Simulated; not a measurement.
Molecular dynamics of GeHCl4F (part 1 of 5)

- system: GeHCl4F
- method: RKS LDA/def2-SVP

It belongs to a series of runs on one base structure; here: dynamics from the highest image of the converged band. Figures and captions count atoms from 1; the log counts them from 0 in places.

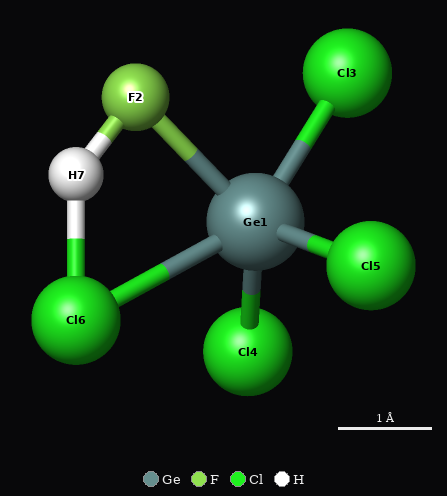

Figure 1. The starting structure (ball-and-stick view, seen at a tilt; atoms are numbered from 1 in the order of the input). Sticks mark near contacts. Bond lengths as drawn: Cl–Ge 2.12 to 2.44 Å, Cl–H 1.58 Å, F–Ge 1.97 Å and F–H 1.13 Å.

Input
```yaml
crystal:
  periodic: [false, false, false]
  atoms:
    - { symbol: Ge, position_ang: [-0.299819, 0.03307, -0.086576] }
    - { symbol: F, position_ang: [0.02034, -0.211945, 1.838118] }
    - { symbol: Cl, position_ang: [1.829745, 0.132672, -0.271431] }
    - { symbol: Cl, position_ang: [-0.840392, 1.772847, -1.196657] }
    - { symbol: Cl, position_ang: [-0.819292, -1.84341, -0.921052] }
    - { symbol: Cl, position_ang: [-2.392073, 0.20545, 1.159414] }
    - { symbol: H, position_ang: [-1.087208, -0.088684, 1.999885] }
basis:
  gaussian: { orbitals: def2-SVP }
hamiltonian:
  xc: lda
md:
  timestep: 0.5
  n_steps: 200
  ensemble: nve
  temperature: 100.0
  initial_velocities: maxwell_boltzmann
  seed: 11612
```

Run as:
```bash
dft run input.yaml --threads 4 --pin off --max-ram 5120MiB --backend cpu --events-out ev --progress --plain --runs-dir out
```

Log
```
Engine: dft, aarch64-unknown-linux-gnu
Functional definition: SPW92
  exchange = slater_x
  correlation = pw_c
1337 factors; their error is unknown
mean field evaluation 1: about -109053.8623 eV, gradient 3.7e1 eV
mean field evaluation 2: about -109048.0947 eV, gradient 7.2e1 eV
mean field evaluation 4: about -109055.8958 eV, gradient 3.4e0 eV
mean field evaluation 8: about -109055.9227 eV, gradient 8.0e-2 eV
mean field evaluation 16: about -109055.8305 eV, gradient 1.2e-4 eV
mean field -109055.83051571 eV, -4007.7278507556 hartree, gradient 1.5e-5 eV, S^2 0.000000; 0 other end points of the search recorded, 0 dependent functions left out
the calculation of the forces begins
reference -109055.83054303 eV, -4007.7278517595 hartree; 55, 55 occupied and 68, 68 virtual orbitals, 1337 factors
md step     0: t =     0.00 fs  T =   100.0 K  F+E_penalty+E_count = -109055.83051571 eV  E_kin = 0.064630 eV  conserved = -109055.76588572 eV  (27 SCF iters)
these checks for a lower state are left out or cut short: starts, cluster_reference, orbital_swaps, neighbouring_geometries, increment
1337 factors; their error is unknown
mean field -109055.83033684 eV, -4007.7278441820 hartree, gradient 1.9e-5 eV, S^2 0.000000; 0 other end points of the search recorded, 0 dependent functions left out
the calculation of the forces begins
reference -109055.83036417 eV, -4007.7278451863 hartree; 55, 55 occupied and 68, 68 virtual orbitals, 1337 factors
md step     1: t =     0.50 fs  T =    99.7 K  F+E_penalty+E_count = -109055.83033684 eV  E_kin = 0.064454 eV  conserved = -109055.76588325 eV  (29 SCF iters)
[... from here on the SCF iterations and repeated set-up lines of each step are left out, up to the last step ...]
md step     2: t =     1.00 fs  T =    98.4 K  F+E_penalty+E_count = -109055.82949613 eV  E_kin = 0.063618 eV  conserved = -109055.76587801 eV  (29 SCF iters)
md step     3: t =     1.50 fs  T =    96.2 K  F+E_penalty+E_count = -109055.82807284 eV  E_kin = 0.062202 eV  conserved = -109055.76587063 eV  (29 SCF iters)
md step     4: t =     2.00 fs  T =    93.3 K  F+E_penalty+E_count = -109055.82618162 eV  E_kin = 0.060320 eV  conserved = -109055.76586163 eV  (29 SCF iters)
md step     5: t =     2.50 fs  T =    89.9 K  F+E_penalty+E_count = -109055.82396327 eV  E_kin = 0.058112 eV  conserved = -109055.76585173 eV  (29 SCF iters)
md step     6: t =     3.00 fs  T =    86.2 K  F+E_penalty+E_count = -109055.82157281 eV  E_kin = 0.055731 eV  conserved = -109055.76584178 eV  (29 SCF iters)
md step     7: t =     3.50 fs  T =    82.5 K  F+E_penalty+E_count = -109055.81916632 eV  E_kin = 0.053334 eV  conserved = -109055.76583263 eV  (29 SCF iters)
md step     8: t =     4.00 fs  T =    79.0 K  F+E_penalty+E_count = -109055.81688754 eV  E_kin = 0.051063 eV  conserved = -109055.76582492 eV  (29 SCF iters)
md step     9: t =     4.50 fs  T =    75.9 K  F+E_penalty+E_count = -109055.81485599 eV  E_kin = 0.049037 eV  conserved = -109055.76581944 eV  (29 SCF iters)
md step    10: t =     5.00 fs  T =    73.2 K  F+E_penalty+E_count = -109055.81315667 eV  E_kin = 0.047340 eV  conserved = -109055.76581672 eV  (29 SCF iters)
md step    11: t =     5.50 fs  T =    71.2 K  F+E_penalty+E_count = -109055.81183304 eV  E_kin = 0.046017 eV  conserved = -109055.76581654 eV  (29 SCF iters)
md step    12: t =     6.00 fs  T =    69.7 K  F+E_penalty+E_count = -109055.81088600 eV  E_kin = 0.045067 eV  conserved = -109055.76581924 eV  (29 SCF iters)
md step    13: t =     6.50 fs  T =    68.8 K  F+E_penalty+E_count = -109055.81027512 eV  E_kin = 0.044451 eV  conserved = -109055.76582412 eV  (29 SCF iters)
md step    14: t =     7.00 fs  T =    68.2 K  F+E_penalty+E_count = -109055.80992747 eV  E_kin = 0.044097 eV  conserved = -109055.76583031 eV  (29 SCF iters)
md step    15: t =     7.50 fs  T =    67.9 K  F+E_penalty+E_count = -109055.80975032 eV  E_kin = 0.043914 eV  conserved = -109055.76583673 eV  (29 SCF iters)
md step    16: t =     8.00 fs  T =    67.8 K  F+E_penalty+E_count = -109055.80964740 eV  E_kin = 0.043805 eV  conserved = -109055.76584234 eV  (29 SCF iters)
md step    17: t =     8.50 fs  T =    67.6 K  F+E_penalty+E_count = -109055.80953615 eV  E_kin = 0.043690 eV  conserved = -109055.76584598 eV  (29 SCF iters)
md step    18: t =     9.00 fs  T =    67.3 K  F+E_penalty+E_count = -109055.80936374 eV  E_kin = 0.043517 eV  conserved = -109055.76584695 eV  (28 SCF iters)
md step    19: t =     9.50 fs  T =    67.0 K  F+E_penalty+E_count = -109055.80911753 eV  E_kin = 0.043272 eV  conserved = -109055.76584523 eV  (28 SCF iters)
md step    20: t =    10.00 fs  T =    66.5 K  F+E_penalty+E_count = -109055.80882665 eV  E_kin = 0.042985 eV  conserved = -109055.76584127 eV  (29 SCF iters)
md step    21: t =    10.50 fs  T =    66.1 K  F+E_penalty+E_count = -109055.80855411 eV  E_kin = 0.042718 eV  conserved = -109055.76583614 eV  (28 SCF iters)
md step    22: t =    11.00 fs  T =    65.8 K  F+E_penalty+E_count = -109055.80837947 eV  E_kin = 0.042548 eV  conserved = -109055.76583145 eV  (30 SCF iters)
md step    23: t =    11.50 fs  T =    65.8 K  F+E_penalty+E_count = -109055.80837528 eV  E_kin = 0.042547 eV  conserved = -109055.76582868 eV  (30 SCF iters)
md step    24: t =    12.00 fs  T =    66.2 K  F+E_penalty+E_count = -109055.80858396 eV  E_kin = 0.042755 eV  conserved = -109055.76582895 eV  (30 SCF iters)
md step    25: t =    12.50 fs  T =    66.8 K  F+E_penalty+E_count = -109055.80900078 eV  E_kin = 0.043168 eV  conserved = -109055.76583264 eV  (30 SCF iters)
md step    26: t =    13.00 fs  T =    67.7 K  F+E_penalty+E_count = -109055.80956807 eV  E_kin = 0.043729 eV  conserved = -109055.76583928 eV  (30 SCF iters)
md step    27: t =    13.50 fs  T =    68.6 K  F+E_penalty+E_count = -109055.81018204 eV  E_kin = 0.044334 eV  conserved = -109055.76584772 eV  (30 SCF iters)
md step    28: t =    14.00 fs  T =    69.4 K  F+E_penalty+E_count = -109055.81071052 eV  E_kin = 0.044854 eV  conserved = -109055.76585670 eV  (29 SCF iters)
md step    29: t =    14.50 fs  T =    69.9 K  F+E_penalty+E_count = -109055.81101504 eV  E_kin = 0.045151 eV  conserved = -109055.76586422 eV  (29 SCF iters)
md step    30: t =    15.00 fs  T =    69.8 K  F+E_penalty+E_count = -109055.81097518 eV  E_kin = 0.045106 eV  conserved = -109055.76586919 eV  (29 SCF iters)
md step    31: t =    15.50 fs  T =    69.1 K  F+E_penalty+E_count = -109055.81050666 eV  E_kin = 0.044635 eV  conserved = -109055.76587133 eV  (29 SCF iters)
md step    32: t =    16.00 fs  T =    67.6 K  F+E_penalty+E_count = -109055.80957111 eV  E_kin = 0.043701 eV  conserved = -109055.76587025 eV  (29 SCF iters)
md step    33: t =    16.50 fs  T =    65.5 K  F+E_penalty+E_count = -109055.80818002 eV  E_kin = 0.042314 eV  conserved = -109055.76586633 eV  (29 SCF iters)
md step    34: t =    17.00 fs  T =    62.7 K  F+E_penalty+E_count = -109055.80639051 eV  E_kin = 0.040530 eV  conserved = -109055.76586007 eV  (28 SCF iters)
md step    35: t =    17.50 fs  T =    59.5 K  F+E_penalty+E_count = -109055.80429735 eV  E_kin = 0.038445 eV  conserved = -109055.76585217 eV  (29 SCF iters)
md step    36: t =    18.00 fs  T =    56.0 K  F+E_penalty+E_count = -109055.80202226 eV  E_kin = 0.036179 eV  conserved = -109055.76584334 eV  (29 SCF iters)
md step    37: t =    18.50 fs  T =    52.4 K  F+E_penalty+E_count = -109055.79970270 eV  E_kin = 0.033868 eV  conserved = -109055.76583426 eV  (30 SCF iters)
md step    38: t =    19.00 fs  T =    49.0 K  F+E_penalty+E_count = -109055.79748107 eV  E_kin = 0.031656 eV  conserved = -109055.76582553 eV  (28 SCF iters)
md step    39: t =    19.50 fs  T =    45.9 K  F+E_penalty+E_count = -109055.79549512 eV  E_kin = 0.029677 eV  conserved = -109055.76581765 eV  (30 SCF iters)
md step    40: t =    20.00 fs  T =    43.4 K  F+E_penalty+E_count = -109055.79386965 eV  E_kin = 0.028059 eV  conserved = -109055.76581088 eV  (23 SCF iters)
md step    41: t =    20.50 fs  T =    41.6 K  F+E_penalty+E_count = -109055.79271048 eV  E_kin = 0.026905 eV  conserved = -109055.76580580 eV  (23 SCF iters)
md step    42: t =    21.00 fs  T =    40.7 K  F+E_penalty+E_count = -109055.79209852 eV  E_kin = 0.026296 eV  conserved = -109055.76580257 eV  (23 SCF iters)
md step    43: t =    21.50 fs  T =    40.7 K  F+E_penalty+E_count = -109055.79208624 eV  E_kin = 0.026285 eV  conserved = -109055.76580122 eV  (23 SCF iters)
md step    44: t =    22.00 fs  T =    41.6 K  F+E_penalty+E_count = -109055.79269524 eV  E_kin = 0.026893 eV  conserved = -109055.76580189 eV  (23 SCF iters)
md step    45: t =    22.50 fs  T =    43.5 K  F+E_penalty+E_count = -109055.79391448 eV  E_kin = 0.028110 eV  conserved = -109055.76580468 eV  (23 SCF iters)
md step    46: t =    23.00 fs  T =    46.2 K  F+E_penalty+E_count = -109055.79569952 eV  E_kin = 0.029890 eV  conserved = -109055.76580971 eV  (29 SCF iters)
md step    47: t =    23.50 fs  T =    49.8 K  F+E_penalty+E_count = -109055.79797217 eV  E_kin = 0.032155 eV  conserved = -109055.76581671 eV  (29 SCF iters)
md step    48: t =    24.00 fs  T =    53.8 K  F+E_penalty+E_count = -109055.80062216 eV  E_kin = 0.034796 eV  conserved = -109055.76582568 eV  (29 SCF iters)
md step    49: t =    24.50 fs  T =    58.3 K  F+E_penalty+E_count = -109055.80350894 eV  E_kin = 0.037673 eV  conserved = -109055.76583641 eV  (29 SCF iters)
md step    50: t =    25.00 fs  T =    62.8 K  F+E_penalty+E_count = -109055.80646628 eV  E_kin = 0.040618 eV  conserved = -109055.76584846 eV  (28 SCF iters)
md step    51: t =    25.50 fs  T =    67.2 K  F+E_penalty+E_count = -109055.80930988 eV  E_kin = 0.043449 eV  conserved = -109055.76586112 eV  (29 SCF iters)
md step    52: t =    26.00 fs  T =    71.1 K  F+E_penalty+E_count = -109055.81184968 eV  E_kin = 0.045976 eV  conserved = -109055.76587329 eV  (29 SCF iters)
md step    53: t =    26.50 fs  T =    74.3 K  F+E_penalty+E_count = -109055.81390750 eV  E_kin = 0.048024 eV  conserved = -109055.76588323 eV  (29 SCF iters)
md step    54: t =    27.00 fs  T =    76.5 K  F+E_penalty+E_count = -109055.81534146 eV  E_kin = 0.049452 eV  conserved = -109055.76588961 eV  (29 SCF iters)
md step    55: t =    27.50 fs  T =    77.6 K  F+E_penalty+E_count = -109055.81607177 eV  E_kin = 0.050181 eV  conserved = -109055.76589044 eV  (29 SCF iters)
md step    56: t =    28.00 fs  T =    77.7 K  F+E_penalty+E_count = -109055.81610749 eV  E_kin = 0.050223 eV  conserved = -109055.76588450 eV  (29 SCF iters)
md step    57: t =    28.50 fs  T =    76.9 K  F+E_penalty+E_count = -109055.81556265 eV  E_kin = 0.049691 eV  conserved = -109055.76587178 eV  (29 SCF iters)
md step    58: t =    29.00 fs  T =    75.5 K  F+E_penalty+E_count = -109055.81465350 eV  E_kin = 0.048800 eV  conserved = -109055.76585400 eV  (29 SCF iters)
md step    59: t =    29.50 fs  T =    74.0 K  F+E_penalty+E_count = -109055.81366913 eV  E_kin = 0.047834 eV  conserved = -109055.76583481 eV  (28 SCF iters)
md step    60: t =    30.00 fs  T =    72.9 K  F+E_penalty+E_count = -109055.81291478 eV  E_kin = 0.047096 eV  conserved = -109055.76581893 eV  (29 SCF iters)
md step    61: t =    30.50 fs  T =    72.5 K  F+E_penalty+E_count = -109055.81263910 eV  E_kin = 0.046828 eV  conserved = -109055.76581086 eV  (29 SCF iters)
md step    62: t =    31.00 fs  T =    73.0 K  F+E_penalty+E_count = -109055.81296622 eV  E_kin = 0.047153 eV  conserved = -109055.76581323 eV  (29 SCF iters)
md step    63: t =    31.50 fs  T =    74.3 K  F+E_penalty+E_count = -109055.81385735 eV  E_kin = 0.048032 eV  conserved = -109055.76582559 eV  (29 SCF iters)
md step    64: t =    32.00 fs  T =    76.2 K  F+E_penalty+E_count = -109055.81511860 eV  E_kin = 0.049274 eV  conserved = -109055.76584447 eV  (29 SCF iters)
md step    65: t =    32.50 fs  T =    78.3 K  F+E_penalty+E_count = -109055.81645497 eV  E_kin = 0.050590 eV  conserved = -109055.76586450 eV  (30 SCF iters)
md step    66: t =    33.00 fs  T =    80.0 K  F+E_penalty+E_count = -109055.81755277 eV  E_kin = 0.051673 eV  conserved = -109055.76588023 eV  (30 SCF iters)
md step    67: t =    33.50 fs  T =    80.9 K  F+E_penalty+E_count = -109055.81816364 eV  E_kin = 0.052276 eV  conserved = -109055.76588778 eV  (29 SCF iters)
md step    68: t =    34.00 fs  T =    80.9 K  F+E_penalty+E_count = -109055.81816518 eV  E_kin = 0.052280 eV  conserved = -109055.76588565 eV  (29 SCF iters)
md step    69: t =    34.50 fs  T =    80.0 K  F+E_penalty+E_count = -109055.81758531 eV  E_kin = 0.051710 eV  conserved = -109055.76587491 eV  (29 SCF iters)
md step    70: t =    35.00 fs  T =    78.5 K  F+E_penalty+E_count = -109055.81658899 eV  E_kin = 0.050731 eV  conserved = -109055.76585799 eV  (29 SCF iters)
md step    71: t =    35.50 fs  T =    76.7 K  F+E_penalty+E_count = -109055.81543881 eV  E_kin = 0.049600 eV  conserved = -109055.76583838 eV  (29 SCF iters)
md step    72: t =    36.00 fs  T =    75.2 K  F+E_penalty+E_count = -109055.81444072 eV  E_kin = 0.048621 eV  conserved = -109055.76581969 eV  (23 SCF iters)
md step    73: t =    36.50 fs  T =    74.4 K  F+E_penalty+E_count = -109055.81388825 eV  E_kin = 0.048083 eV  conserved = -109055.76580496 eV  (23 SCF iters)
md step    74: t =    37.00 fs  T =    74.6 K  F+E_penalty+E_count = -109055.81401396 eV  E_kin = 0.048218 eV  conserved = -109055.76579638 eV  (23 SCF iters)
md step    75: t =    37.50 fs  T =    76.1 K  F+E_penalty+E_count = -109055.81495366 eV  E_kin = 0.049158 eV  conserved = -109055.76579522 eV  (20 SCF iters)
md step    76: t =    38.00 fs  T =    78.8 K  F+E_penalty+E_count = -109055.81672561 eV  E_kin = 0.050924 eV  conserved = -109055.76580178 eV  (23 SCF iters)
md step    77: t =    38.50 fs  T =    82.6 K  F+E_penalty+E_count = -109055.81922549 eV  E_kin = 0.053410 eV  conserved = -109055.76581537 eV  (23 SCF iters)
md step    78: t =    39.00 fs  T =    87.3 K  F+E_penalty+E_count = -109055.82223739 eV  E_kin = 0.056403 eV  conserved = -109055.76583444 eV  (29 SCF iters)
md step    79: t =    39.50 fs  T =    92.2 K  F+E_penalty+E_count = -109055.82546002 eV  E_kin = 0.059604 eV  conserved = -109055.76585641 eV  (29 SCF iters)
md step    80: t =    40.00 fs  T =    97.0 K  F+E_penalty+E_count = -109055.82854717 eV  E_kin = 0.062669 eV  conserved = -109055.76587796 eV  (28 SCF iters)
md step    81: t =    40.50 fs  T =   101.0 K  F+E_penalty+E_count = -109055.83115994 eV  E_kin = 0.065264 eV  conserved = -109055.76589599 eV  (29 SCF iters)
md step    82: t =    41.00 fs  T =   103.8 K  F+E_penalty+E_count = -109055.83302179 eV  E_kin = 0.067115 eV  conserved = -109055.76590638 eV  (29 SCF iters)
md step    83: t =    41.50 fs  T =   105.3 K  F+E_penalty+E_count = -109055.83397376 eV  E_kin = 0.068067 eV  conserved = -109055.76590717 eV  (29 SCF iters)
md step    84: t =    42.00 fs  T =   105.4 K  F+E_penalty+E_count = -109055.83400926 eV  E_kin = 0.068112 eV  conserved = -109055.76589772 eV  (29 SCF iters)
md step    85: t =    42.50 fs  T =   104.3 K  F+E_penalty+E_count = -109055.83328147 eV  E_kin = 0.067402 eV  conserved = -109055.76587975 eV  (29 SCF iters)
md step    86: t =    43.00 fs  T =   102.5 K  F+E_penalty+E_count = -109055.83207284 eV  E_kin = 0.066215 eV  conserved = -109055.76585773 eV  (29 SCF iters)
md step    87: t =    43.50 fs  T =   100.4 K  F+E_penalty+E_count = -109055.83072752 eV  E_kin = 0.064890 eV  conserved = -109055.76583737 eV  (29 SCF iters)
md step    88: t =    44.00 fs  T =    98.6 K  F+E_penalty+E_count = -109055.82956346 eV  E_kin = 0.063739 eV  conserved = -109055.76582401 eV  (30 SCF iters)
md step    89: t =    44.50 fs  T =    97.4 K  F+E_penalty+E_count = -109055.82878967 eV  E_kin = 0.062969 eV  conserved = -109055.76582090 eV  (30 SCF iters)
md step    90: t =    45.00 fs  T =    96.9 K  F+E_penalty+E_count = -109055.82845601 eV  E_kin = 0.062628 eV  conserved = -109055.76582813 eV  (30 SCF iters)
md step    91: t =    45.50 fs  T =    96.9 K  F+E_penalty+E_count = -109055.82845182 eV  E_kin = 0.062609 eV  conserved = -109055.76584262 eV  (30 SCF iters)
md step    92: t =    46.00 fs  T =    97.0 K  F+E_penalty+E_count = -109055.82855194 eV  E_kin = 0.062692 eV  conserved = -109055.76585950 eV  (30 SCF iters)
md step    93: t =    46.50 fs  T =    96.9 K  F+E_penalty+E_count = -109055.82849062 eV  E_kin = 0.062617 eV  conserved = -109055.76587383 eV  (30 SCF iters)
md step    94: t =    47.00 fs  T =    96.2 K  F+E_penalty+E_count = -109055.82803770 eV  E_kin = 0.062156 eV  conserved = -109055.76588213 eV  (29 SCF iters)
md step    95: t =    47.50 fs  T =    94.6 K  F+E_penalty+E_count = -109055.82705462 eV  E_kin = 0.061172 eV  conserved = -109055.76588284 eV  (29 SCF iters)
md step    96: t =    48.00 fs  T =    92.3 K  F+E_penalty+E_count = -109055.82552056 eV  E_kin = 0.059644 eV  conserved = -109055.76587630 eV  (29 SCF iters)
md step    97: t =    48.50 fs  T =    89.2 K  F+E_penalty+E_count = -109055.82352911 eV  E_kin = 0.057665 eV  conserved = -109055.76586417 eV  (29 SCF iters)
md step    98: t =    49.00 fs  T =    85.7 K  F+E_penalty+E_count = -109055.82126410 eV  E_kin = 0.055415 eV  conserved = -109055.76584874 eV  (30 SCF iters)
md step    99: t =    49.50 fs  T =    82.2 K  F+E_penalty+E_count = -109055.81896483 eV  E_kin = 0.053132 eV  conserved = -109055.76583237 eV  (30 SCF iters)
md step   100: t =    50.00 fs  T =    79.0 K  F+E_penalty+E_count = -109055.81688897 eV  E_kin = 0.051072 eV  conserved = -109055.76581700 eV  (29 SCF iters)
md step   101: t =    50.50 fs  T =    76.6 K  F+E_penalty+E_count = -109055.81527948 eV  E_kin = 0.049475 eV  conserved = -109055.76580437 eV  (23 SCF iters)
md step   102: t =    51.00 fs  T =    75.1 K  F+E_penalty+E_count = -109055.81433655 eV  E_kin = 0.048541 eV  conserved = -109055.76579586 eV  (20 SCF iters)
md step   103: t =    51.50 fs  T =    74.9 K  F+E_penalty+E_count = -109055.81419582 eV  E_kin = 0.048403 eV  conserved = -109055.76579241 eV  (23 SCF iters)
md step   104: t =    52.00 fs  T =    76.0 K  F+E_penalty+E_count = -109055.81491232 eV  E_kin = 0.049118 eV  conserved = -109055.76579466 eV  (23 SCF iters)
md step   105: t =    52.50 fs  T =    78.4 K  F+E_penalty+E_count = -109055.81645005 eV  E_kin = 0.050647 eV  conserved = -109055.76580340 eV  (29 SCF iters)
md step   106: t =    53.00 fs  T =    81.8 K  F+E_penalty+E_count = -109055.81867576 eV  E_kin = 0.052858 eV  conserved = -109055.76581773 eV  (29 SCF iters)
md step   107: t =    53.50 fs  T =    85.9 K  F+E_penalty+E_count = -109055.82136482 eV  E_kin = 0.055528 eV  conserved = -109055.76583722 eV  (29 SCF iters)
md step   108: t =    54.00 fs  T =    90.3 K  F+E_penalty+E_count = -109055.82421493 eV  E_kin = 0.058355 eV  conserved = -109055.76586003 eV  (29 SCF iters)
md step   109: t =    54.50 fs  T =    94.4 K  F+E_penalty+E_count = -109055.82687797 eV  E_kin = 0.060995 eV  conserved = -109055.76588308 eV  (29 SCF iters)
md step   110: t =    55.00 fs  T =    97.6 K  F+E_penalty+E_count = -109055.82901029 eV  E_kin = 0.063108 eV  conserved = -109055.76590202 eV  (29 SCF iters)
md step   111: t =    55.50 fs  T =    99.7 K  F+E_penalty+E_count = -109055.83034082 eV  E_kin = 0.064429 eV  conserved = -109055.76591189 eV  (29 SCF iters)
md step   112: t =    56.00 fs  T =   100.3 K  F+E_penalty+E_count = -109055.83074624 eV  E_kin = 0.064838 eV  conserved = -109055.76590847 eV  (29 SCF iters)
```

Cost: the LDA/def2-SVP dynamics run behind this (7 atoms in its input) needed 2.9 min of wall time on 4 threads of Arm Neoverse V2, with a peak memory of 0.23 GiB. The host was shared with other jobs. The program was a development build.
